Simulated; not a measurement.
# I(V) of Ni(111) / 4 layers graphene / Ni(111), part 2 of 3

Aim: the current through Ni(111) / 4 layers graphene / Ni(111) against voltage, with the density solved under bias.

unnamed code; plane-wave DFT, PBE+D3(BJ), PAW files, collinear spin; relaxation of a short slab with its lowest layers held; PAW set soft_1 (the session's first sound run).

So far. Step 2 (Relaxing the junction's middle): The largest force component on a free atom ends at 0.024 eV/Å, under the tolerance of 0.03, after 4 steps.

### 3. Current against voltage

t

This step: plane-wave DFT, PBE, PAW files, collinear spin; density and current solved under bias between two reservoirs (Landauer), middle relaxed in a short slab, bulk layers laid on; PAW set soft_1.

System of this step: Ni(111) / 4 layers graphene / Ni(111). The cell holds 35 atoms: 27 Ni and 8 C. Cell: a = 2.492 Å, b = 2.492 Å, c = 79.086 Å, α = 90.0°, β = 90.0°, γ = 120.0°. It derives from C and Ni. Regions: left lead, 14 atoms (14 Ni); barrier, 8 atoms (8 C); right lead, 13 atoms (13 Ni). Vacuum lies along c.

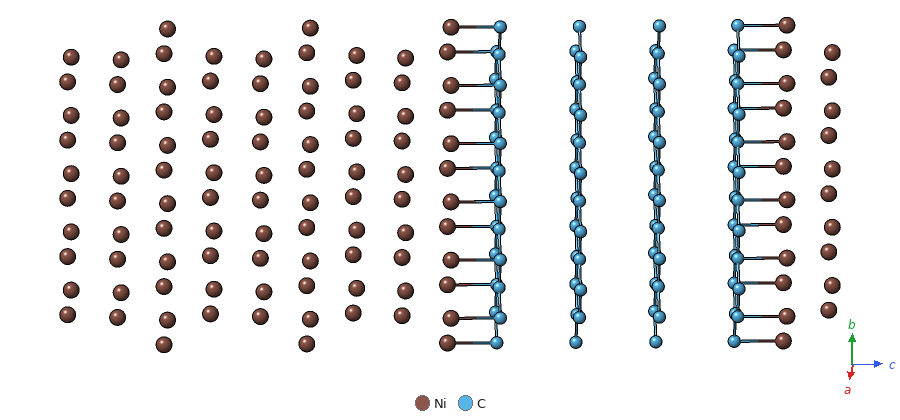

The cell of this step (nickel brown, carbon blue). Drawn is a stretch of 33 Å of the 65 Å that the atoms span along c and a slice 4 Å thick, seen along the normal of the bc plane, with neighbouring cells across it.

Input file input.yaml:

```yaml
crystal:
  lattice:
    - [2.4918442969, 0.0, 0.0]
    - [-1.2459221485, 2.1580004634, 0.0]
    - [0.0, 0.0, 79.0862685469]
  atoms:
    - { symbol: Ni, position: [0.6666666667, 0.3333333333, 0.0885109404], spin: 1.0 }
    - { symbol: Ni, position: [0.0, 0.0, 0.1142370542], spin: 1.0 }
    - { symbol: Ni, position: [0.3333333333, 0.6666666667, 0.1399631681], spin: 1.0 }
    - { symbol: Ni, position: [0.6666666667, 0.3333333333, 0.1656892819], spin: 1.0 }
    - { symbol: Ni, position: [0.0, 0.0, 0.1914153958], spin: 1.0 }
    - { symbol: Ni, position: [0.3333333333, 0.6666666667, 0.2171415096], spin: 1.0 }
    - { symbol: Ni, position: [0.6666666667, 0.3333333333, 0.2428676235], spin: 1.0 }
    - { symbol: Ni, position: [0.0, 0.0, 0.2685937373], spin: 1.0 }
    - { symbol: Ni, position: [0.3333333333, 0.6666666667, 0.2943198512], spin: 1.0 }
    - { symbol: Ni, position: [0.6666666667, 0.3333333333, 0.320045965], spin: 1.0 }
    - { symbol: Ni, position: [0.0, 0.0, 0.3457720789], spin: 1.0 }
    - { symbol: Ni, position: [0.3333333333, 0.6666666667, 0.3714981927], spin: 1.0 }
    - { symbol: Ni, position: [0.6666666667, 0.3333333333, 0.3966199476], spin: 1.0 }
    - { symbol: Ni, position: [0.0, 0.0, 0.4218160707], spin: 1.0 }
    - { symbol: C, position: [0.0, 0.0, 0.4484112005] }
    - { symbol: C, position: [0.3333333333, 0.6666666667, 0.448406209] }
    - { symbol: C, position: [0.0, 0.0, 0.4911819195] }
    - { symbol: C, position: [0.6666666667, 0.3333333333, 0.4911730656] }
    - { symbol: C, position: [0.0, 0.0, 0.5344008354] }
    - { symbol: C, position: [0.3333333333, 0.6666666667, 0.5344091478] }
    - { symbol: C, position: [0.0, 0.0, 0.5767558525] }
    - { symbol: C, position: [0.6666666667, 0.3333333333, 0.5767650365] }
    - { symbol: Ni, position: [0.0, 0.0, 0.6033352452], spin: 1.0 }
    - { symbol: Ni, position: [0.3333333333, 0.6666666667, 0.6285018073], spin: 1.0 }
    - { symbol: Ni, position: [0.6666666667, 0.3333333333, 0.6542279211], spin: 1.0 }
    - { symbol: Ni, position: [0.0, 0.0, 0.679954035], spin: 1.0 }
    - { symbol: Ni, position: [0.3333333333, 0.6666666667, 0.7056801488], spin: 1.0 }
    - { symbol: Ni, position: [0.6666666667, 0.3333333333, 0.7314062627], spin: 1.0 }
    - { symbol: Ni, position: [0.0, 0.0, 0.7571323765], spin: 1.0 }
    - { symbol: Ni, position: [0.3333333333, 0.6666666667, 0.7828584904], spin: 1.0 }
    - { symbol: Ni, position: [0.6666666667, 0.3333333333, 0.8085846042], spin: 1.0 }
    - { symbol: Ni, position: [0.0, 0.0, 0.8343107181], spin: 1.0 }
    - { symbol: Ni, position: [0.3333333333, 0.6666666667, 0.8600368319], spin: 1.0 }
    - { symbol: Ni, position: [0.6666666667, 0.3333333333, 0.8857629458], spin: 1.0 }
    - { symbol: Ni, position: [0.0, 0.0, 0.9114890596], spin: 1.0 }
magnetization:
  spin_polarized: true
kpoints:
  mp_grid: { grid: [9, 9, 1] }
hamiltonian:
  xc: pbe
  pseudopotentials: { kind: paw, paw: { folder: soft_1 } }
scf:
  occupations: { method: fermi_dirac, width: 0.1 }
  max_iter: 80
output:
  current_voltage:
    leads: [[4, 5], [29, 30]]
    bias: [0.25, 0.5, 1.0]
    kmesh: [24, 24]
    de: 0.036
    electrode_ends: [13, 22]
  write_potential: true
  write_density: true
  volumetric_format: npy
  elf: true
```

Started as:

```console
> dft run input.yaml --threads 4 --pin off --max-ram 15360MiB --backend cpu --events-out ev --progress --plain --runs-dir out
```

Numbers of over 12 decimals in the logs are rounded to 6 here.

What it wrote:

```text
[...]
Crystal: 35 atoms, lattice volume = 425.279 Å³
Basis set: ecut = 420 eV, 8011 PW (Γ)
Bands: 327, of which v1, the nominal top of the filled ones, is band 259 counted from 1 (258 counted from 0)
Symmetry: 6 space group operations
[...]
k-points: 12 of 81 (time reversal used)
[...]
Starting moments: Σ|m| = 27 μB on 27 of 35 sites
[...]
SCF iter   1: F=—  HF=-159661.684844 eV  |F-HF|=—  |Δ(HF+E_count)|=         —  Δρ=4.56e-2 (↑3.91e-2 ↓4.56e-2)  dr2=3.27e1  dr2_m=3.28e-1  M=23.164 μB ∫|m|=24.535 μB  β_m=0.30  ethr=3.10e-3  ⟨swp⟩=6.3  Hψ=30619  notcnv=0  defer=245
[...]
SCF iter  19: F=-159678.057799 eV  HF=-159678.057799 eV  |F-HF|=9.59e-8  |Δ(HF+E_count)|=   1.25e-9  Δρ=1.07e-6 (↑5.81e-7 ↓1.07e-6)  dr2=9.56e-8  dr2_m=6.67e-10  M=15.745 μB ∫|m|=18.233 μB  ethr=1.93e-11  ⟨swp⟩=10.8  Hψ=35651  notcnv=0
SCF 1 converged in 19 iterations: F = -159678.057799 eV  dr2 = 9.56e-8
[...]
bias +0 V, iteration  1: dr2 2.67e-1 eV, mean Fermi level 12.9171 eV
bias +0 V, iteration  2: dr2 9.60e-2 eV, mean Fermi level 12.9178 eV
bias +0 V, iteration  3: dr2 1.39e-2 eV, mean Fermi level 12.9160 eV
bias +0 V, iteration  4: dr2 2.86e-2 eV, mean Fermi level 12.9191 eV
bias +0 V, iteration  5: dr2 4.80e-2 eV, mean Fermi level 12.9163 eV
bias +0 V, iteration  6: dr2 4.13e-3 eV, mean Fermi level 12.9185 eV
bias +0 V, iteration  7: dr2 1.70e-3 eV, mean Fermi level 12.9173 eV
bias +0 V, iteration  8: dr2 8.14e-4 eV, mean Fermi level 12.9175 eV
bias +0 V, iteration  9: dr2 1.58e-3 eV, mean Fermi level 12.9169 eV
bias +0 V, iteration 10: dr2 9.16e-3 eV, mean Fermi level 12.9174 eV
bias +0 V, iteration 11: dr2 1.63e-3 eV, mean Fermi level 12.9158 eV
bias +0 V, iteration 12: dr2 1.90e-3 eV, mean Fermi level 12.9170 eV
bias +0 V, iteration 13: dr2 1.64e-4 eV, mean Fermi level 12.9167 eV
bias +0 V, iteration 14: dr2 5.46e-5 eV, mean Fermi level 12.9170 eV
bias +0 V, iteration 15: dr2 2.99e-5 eV, mean Fermi level 12.9170 eV
bias +0 V, iteration 16: dr2 2.22e-5 eV, mean Fermi level 12.9170 eV
bias +0 V, iteration 17: dr2 7.50e-6 eV, mean Fermi level 12.9170 eV
bias +0 V, iteration 18: dr2 1.32e-6 eV, mean Fermi level 12.9169 eV
bias +0 V, iteration 19: dr2 8.67e-7 eV, mean Fermi level 12.9170 eV
bias +0 V, iteration 20: dr2 1.09e-6 eV, mean Fermi level 12.9170 eV
bias +0 V, iteration 21: dr2 3.36e-7 eV, mean Fermi level 12.9169 eV
bias +0 V, iteration 22: dr2 2.79e-7 eV, mean Fermi level 12.9170 eV
bias +0 V, iteration 23: dr2 3.30e-8 eV, mean Fermi level 12.9170 eV
bias +0.25 V, iteration  1: dr2 1.41e3 eV, mean Fermi level 12.9100 eV
bias +0.25 V, iteration  2: dr2 7.07e2 eV, mean Fermi level 12.9128 eV
bias +0.25 V, iteration  3: dr2 1.04e1 eV, mean Fermi level 12.9156 eV
bias +0.25 V, iteration  4: dr2 8.10e0 eV, mean Fermi level 12.9071 eV
bias +0.25 V, iteration  5: dr2 6.70e-1 eV, mean Fermi level 12.9180 eV
bias +0.25 V, iteration  6: dr2 3.38e-1 eV, mean Fermi level 12.9162 eV
bias +0.25 V, iteration  7: dr2 1.48e-1 eV, mean Fermi level 12.9159 eV
bias +0.25 V, iteration  8: dr2 1.70e-1 eV, mean Fermi level 12.9167 eV
bias +0.25 V, iteration  9: dr2 2.24e-1 eV, mean Fermi level 12.9161 eV
bias +0.25 V, iteration 10: dr2 3.96e-3 eV, mean Fermi level 12.9165 eV
bias +0.25 V, iteration 11: dr2 8.91e-3 eV, mean Fermi level 12.9164 eV
bias +0.25 V, iteration 12: dr2 2.32e-3 eV, mean Fermi level 12.9163 eV
bias +0.25 V, iteration 13: dr2 2.24e-3 eV, mean Fermi level 12.9166 eV
bias +0.25 V, iteration 14: dr2 5.58e-4 eV, mean Fermi level 12.9164 eV
bias +0.25 V, iteration 15: dr2 3.91e-4 eV, mean Fermi level 12.9165 eV
bias +0.25 V, iteration 16: dr2 5.82e-4 eV, mean Fermi level 12.9164 eV
bias +0.25 V, iteration 17: dr2 2.57e-4 eV, mean Fermi level 12.9165 eV
[...]
bias +1 V, iteration 11: dr2 2.77e-5 eV, mean Fermi level 12.9321 eV
bias +1 V, iteration 12: dr2 1.15e-5 eV, mean Fermi level 12.9322 eV
bias +1 V, iteration 13: dr2 2.45e-6 eV, mean Fermi level 12.9321 eV
bias +1 V, iteration 14: dr2 1.78e-6 eV, mean Fermi level 12.9321 eV
bias +1 V, iteration 15: dr2 4.93e-7 eV, mean Fermi level 12.9321 eV
bias +1 V, iteration 16: dr2 6.80e-7 eV, mean Fermi level 12.9321 eV
bias +1 V, iteration 17: dr2 4.84e-7 eV, mean Fermi level 12.9321 eV
bias +1 V, iteration 18: dr2 1.63e-7 eV, mean Fermi level 12.9321 eV
bias +1 V, iteration 19: dr2 1.08e-6 eV, mean Fermi level 12.9321 eV
bias +1 V, iteration 20: dr2 1.14e-7 eV, mean Fermi level 12.9321 eV
bias +1 V, iteration 21: dr2 1.31e-7 eV, mean Fermi level 12.9321 eV
bias +1 V, iteration 22: dr2 2.52e-8 eV, mean Fermi level 12.9321 eV
transmission: 574 of 5734 steps passed
transmission: 1150 of 5734 steps passed
[...]
transmission: 5734 of 5734 steps passed
[...]
SCF converged after 19 iterations
Magnetization: 15.7454 μB (266.8727 up, 251.1273 down)
Absolute magnetization: 18.2612 μB (∫|ρ↑−ρ↓|, with the PAW one-centre terms)
[...]
Per-site moments (μB) at R_I (Å): [(0.676987, 1.027886), (0.670646, 1.027886), (0.627895, 1.027886), (0.616514, 1.027886), (0.616577, 1.027886), (0.620881, 1.027886), (0.620217, 1.027886), (0.624156, 1.027886), (0.622568, 1.027886), (0.620605, 1.027886), (0.615951, 1.027886), (0.602525, 1.011852), (0.586568, 1.011852), (0.530332, 0.867615), (-0.011773, 0.593450), (0.021337, 0.593450), (0.000346561, 0.593450), (7.3234 [...]
Free energy (F): -159678.057799 eV
[...]
Internal energy: -159676.573789 eV  (E = F + TS)
E sigma→0 (E₀):  -159677.315794 eV
Entropy (-TS):   -1.484010 eV (-42.400 meV/atom)
Fermi energy:    12.914242 eV
[...]
--- Band table (eV; the first three rows and the last of 24) ---
  k-point 0 ↑: bands = [... 255 lower, 11.7966, 11.8420, 11.8420, 11.9091, 11.9091, 11.9513, 11.9513, 12.0298, ... 64 higher]
  k-point 1 ↑: bands = [... 255 lower, 11.8147, 11.8423, 11.8458, 11.8802, 11.9152, 11.9360, 11.9735, 11.9998, ... 64 higher]
  k-point 2 ↑: bands = [... 255 lower, 11.9263, 11.9548, 11.9697, 11.9911, 12.0201, 12.0741, 12.0776, 12.1092, ... 64 higher]
  k-point 11 ↓: bands = [... 255 lower, 13.0351, 13.0379, 13.0384, 13.0559, 13.1542, 13.1575, 13.5679, 13.6159, ... 64 higher]
--- Current–voltage curve ---
  leads      : [4, 5] from 7.00 to 29.38 and [29, 30] from 49.71 to 72.09 Å, reservoirs outside 21.24 and 57.84
  electrodes : end at 33.36 and 47.72 Å
  density    : 354 bands, filled at a thermal energy of 1.000e-1 eV; current at 300 K
  bias (V)   current (A)   every other point   every other energy   edges, levels   drop (V)   electrons moved   misfit (meV)   iterations
        +0      0.0000e0            0.0000e0             0.0000e0        0.0000e0     +0.000            0.00e0           26.0   23
     +0.25    7.0488e-10          6.0584e-10           6.9426e-10      5.0597e-10     +0.250           1.16e-3           26.1   28
      +0.5    7.6239e-10          7.7149e-10           7.6330e-10      9.0909e-10     +0.499           1.84e-3           26.2   17
        +1     1.5200e-9           1.5048e-9            1.5169e-9       2.8276e-9     +0.999           3.16e-3           26.5   22
  At 0 V the conductance is 6.4620e-9 S, 1.2017e11 S/m².
  At 0.25, 0.5, 1 V, more electrons lie in bound states, which couple to no lead and are filled by their side, than have moved since 0 V: before a thin film that holds them the field can be low. See output.current_voltage.electrode_ends.
```

It took 74 min on 4 threads of Arm Neoverse V1, shared host; peak memory 6 GiB.

Numbers from this step:

```
free energy                               : -159678.0578 eV
energy at zero smearing                   : -159677.3158 eV
Fermi energy                              : 12.91 eV
total moment                              : 15.75 μB
absolute magnetization                    : 18.26 μB
conductance at 0 V                        : 1.20e11 S/m²
conductance at 0 V per cell               : 8.34e-5 G₀
current at 0.25 V                         : 7.05e-10 A
voltage drop at 0.25 V                    : 0.2497 V
current at 0.5 V                          : 7.62e-10 A
voltage drop at 0.5 V                     : 0.4995 V
current at 1 V                            : 1.52e-9 A
voltage drop at 1 V                       : 0.9991 V
cell area                                 : 5.377 Å²
I/V at the lowest positive bias, per cell : 3.64e-5 G₀
```

Cell area 5.377 Å². Current through one cell against bias:

| bias (V) | I (nA) | current ampere up (nA) | current_ampere down (nA) |
| --- | --- | --- | --- |
| 0.000 | 0 | 0 | 0 |
| 0.250 | 0.705 | 0.147 | 0.558 |
| 0.500 | 0.762 | 0.312 | 0.451 |
| 1.000 | 1.52 | 0.684 | 0.836 |

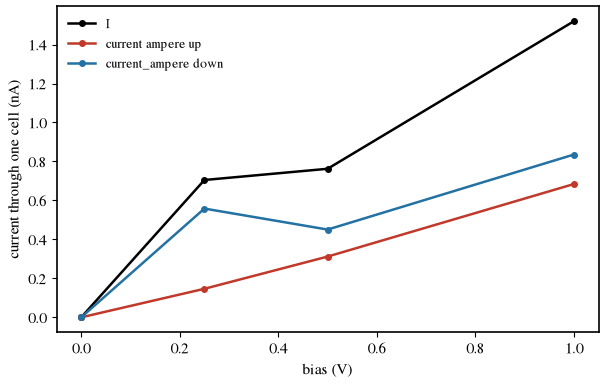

Current through one cell against bias.

Curves for up to five of the biases; the window between the two Fermi levels is ±V/2. Table of transmission per spin, zone mean, spin up by energy, zero at the mean Fermi level; read off at these points:

| energy (eV) | 0 V | 0.25 V | 0.5 V | 1 V |
| --- | --- | --- | --- | --- |
| -0.70 | - | - | - | 1.3e-5 |
| -0.60 | - | - | - | 1.4e-5 |
| -0.50 | - | - | 1.8e-5 | 1.6e-5 |
| -0.40 | - | - | 1.8e-5 | 1.6e-5 |
| -0.36 | - | 1.7e-5 | 2.0e-5 | 1.7e-5 |
| -0.32 | - | 1.8e-5 | 1.8e-5 | 1.8e-5 |
| -0.30 | - | 1.8e-5 | 1.9e-5 | 1.7e-5 |
| -0.29 | - | 1.8e-5 | 2.0e-5 | 1.7e-5 |
| -0.25 | 1.7e-5 | 1.5e-5 | 1.7e-5 | 1.9e-5 |
| -0.20 | 1.6e-5 | 1.5e-5 | 1.9e-5 | 1.8e-5 |
| -0.10 | 1.5e-5 | 1.5e-5 | 1.4e-5 | 2.2e-5 |
| 0.00 | 1.6e-5 | 1.5e-5 | 1.5e-5 | 2.1e-5 |
| 0.04 | 1.8e-5 | 1.5e-5 | 1.5e-5 | 2.3e-5 |
| 0.07 | 2.0e-5 | 1.5e-5 | 1.5e-5 | 2.1e-5 |
| 0.10 | 2.0e-5 | 1.5e-5 | 1.5e-5 | 1.6e-5 |
| 0.20 | 1.9e-5 | 1.9e-5 | 1.5e-5 | 1.5e-5 |
| 0.22 | 1.9e-5 | 1.9e-5 | 1.5e-5 | 1.5e-5 |
| 0.30 | - | 1.8e-5 | 1.8e-5 | 1.6e-5 |
| 0.40 | - | - | 1.9e-5 | 1.6e-5 |
| 0.50 | - | - | 1.9e-5 | 1.7e-5 |
| 0.60 | - | - | - | 2.3e-5 |
| 0.70 | - | - | - | 2.4e-5 |

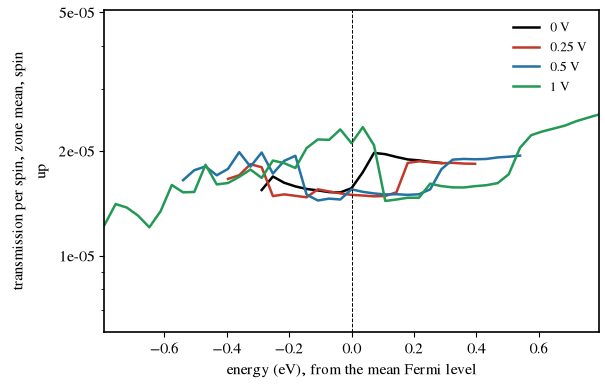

Transmission per spin, zone mean, spin up, plotted against energy.

Curves for up to five of the biases; the window between the two Fermi levels is ±V/2. Transmission per spin, zone mean, spin down against energy, zero at the mean Fermi level; read off at these points:

| energy (eV) | 0 V | 0.25 V | 0.5 V | 1 V |
| --- | --- | --- | --- | --- |
| -0.792 | - | - | - | 6.5e-6 |
| -0.648 | - | - | - | 5.3e-6 |
| -0.504 | - | - | 1.2e-5 | 1.5e-5 |
| -0.360 | - | 1.2e-5 | 1.4e-5 | 3.7e-5 |
| -0.216 | 1.4e-5 | 1.7e-5 | 1.8e-5 | 2.9e-5 |
| -0.072 | 3.7e-5 | 2.1e-5 | 2.8e-5 | 1.3e-5 |
| 0.000 | 1.2e-4 | 4.4e-5 | 2.5e-5 | 1.5e-5 |
| 0.072 | 2.1e-4 | 8.7e-5 | 2.6e-5 | 1.5e-5 |
| 0.108 | 0.00130 | 1.1e-4 | 2.1e-5 | 1.5e-5 |
| 0.180 | 0.00310 | 5.7e-5 | 1.8e-5 | 1.8e-5 |
| 0.216 | 4.4e-4 | 4.7e-5 | 1.9e-5 | 1.7e-5 |
| 0.360 | - | 2.0e-5 | 2.0e-5 | 2.1e-5 |
| 0.504 | - | - | 2.0e-5 | 2.1e-5 |
| 0.648 | - | - | - | 2.8e-5 |
| 0.792 | - | - | - | 2.9e-5 |

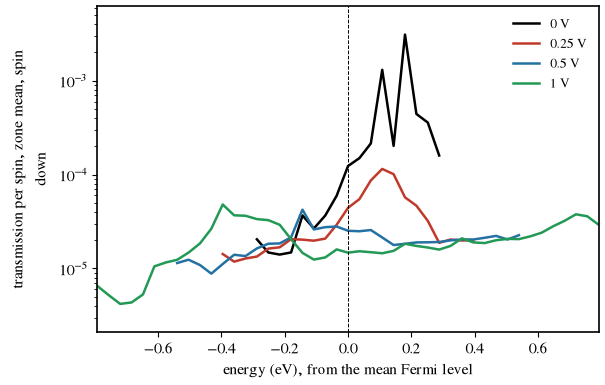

Transmission per spin, zone mean, spin down, plotted against energy.

Table of open channels of the leads at 0 V, zone mean by energy, zero at the Fermi level:

| energy (eV) | channels left up | channels_left down | channels right up | channels_right down |
| --- | --- | --- | --- | --- |
| -0.288 | 0.536 | 1.57 | 0.536 | 1.57 |
| -0.252 | 0.557 | 1.58 | 0.557 | 1.58 |
| -0.216 | 0.578 | 1.43 | 0.578 | 1.43 |
| -0.180 | 0.578 | 1.53 | 0.578 | 1.51 |
| -0.144 | 0.578 | 1.56 | 0.578 | 1.56 |
| -0.108 | 0.599 | 1.70 | 0.599 | 1.70 |
| -0.072 | 0.599 | 1.67 | 0.599 | 1.65 |
| -0.036 | 0.620 | 1.71 | 0.620 | 1.71 |
| 0.000 | 0.630 | 1.78 | 0.630 | 1.78 |
| 0.036 | 0.651 | 1.73 | 0.651 | 1.73 |
| 0.072 | 0.651 | 1.80 | 0.651 | 1.80 |
| 0.108 | 0.651 | 1.98 | 0.651 | 1.98 |
| 0.144 | 0.651 | 1.93 | 0.651 | 1.93 |
| 0.180 | 0.641 | 1.58 | 0.641 | 1.58 |
| 0.216 | 0.661 | 1.30 | 0.661 | 1.30 |
| 0.252 | 0.661 | 1.09 | 0.661 | 1.09 |
| 0.288 | 0.661 | 1.09 | 0.661 | 1.09 |

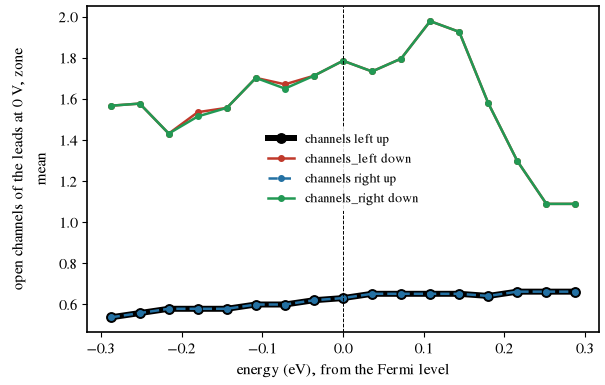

Open channels of the leads at 0 V, zone mean, plotted against energy.

The Hartree potential energy less that at 0 V, planar mean by z:

| z (Å) | 0.25 V (eV) | 0.5 V (eV) | 1 V (eV) |
| --- | --- | --- | --- |
| 0 | -8.0e-4 | 0.0057 | 0.0143 |
| 10 | 0.125 | 0.256 | 0.515 |
| 20 | 0.124 | 0.256 | 0.515 |
| 30 | 0.125 | 0.256 | 0.515 |
| 40 | -0.0123 | -0.102 | -0.249 |
| 50 | -0.126 | -0.244 | -0.485 |
| 60 | -0.125 | -0.243 | -0.484 |
| 70 | -0.125 | -0.244 | -0.484 |

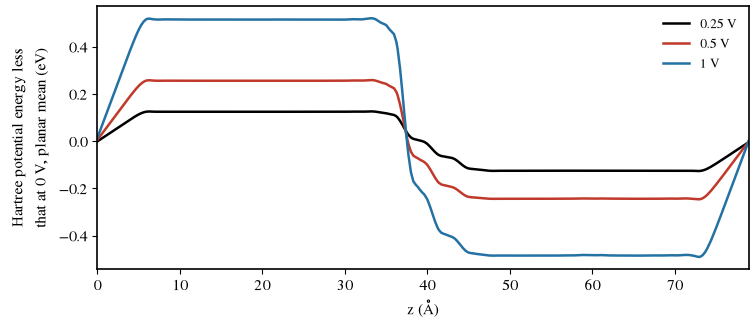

Hartree potential energy less that at 0 V, planar mean, plotted against z.

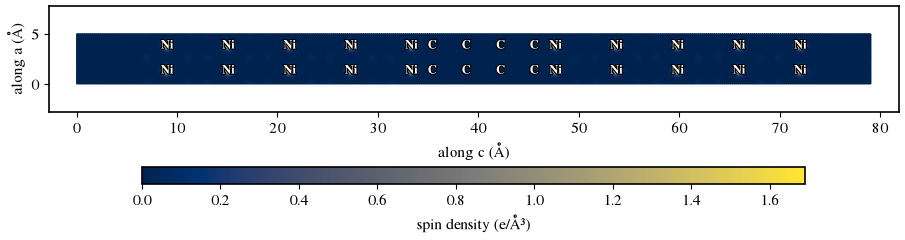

Spin density in the ca plane at fractional y = 1.000, with atoms of Ni and C within 0.2 Å of it. The map starts off the cell's origin, so that atoms lie inside it.

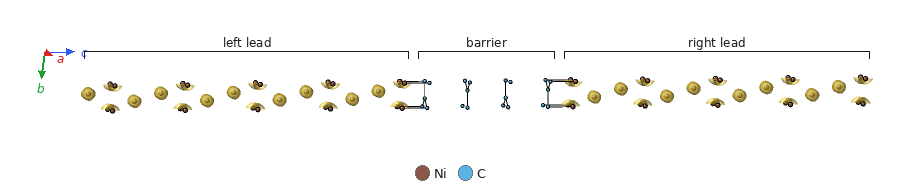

Surface of spin density = 0.21 e/Å³, which holds about 70 % of the integral of its size. Bonds to atoms that aren't drawn are left out.

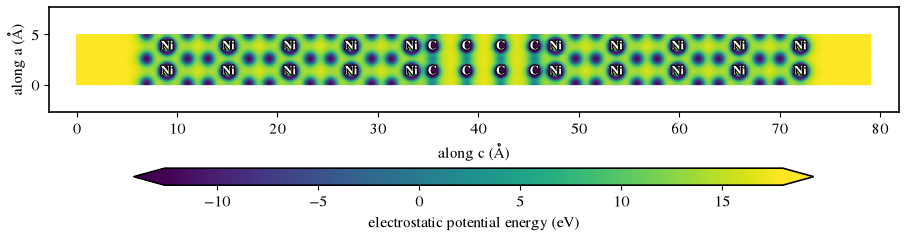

Electrostatic potential energy in the ca plane at fractional y = 1.000, with atoms of Ni and C within 0.2 Å of it. With pseudopotentials it is smooth inside the atoms' cores, unlike the true potential. The map starts off the cell's origin, so that atoms lie inside it.

(Part 2 of 3 ends here.)

[Logs are printed without paths, hosts, clocks, repeated set-up lines and the standing remarks that a program may print on its own settings, such as how far it seeks lower states.]

[Hosts, paths, dates, database ids (printed as entryN), source tags and the programs' standing remarks are cut or masked in the printed files.]
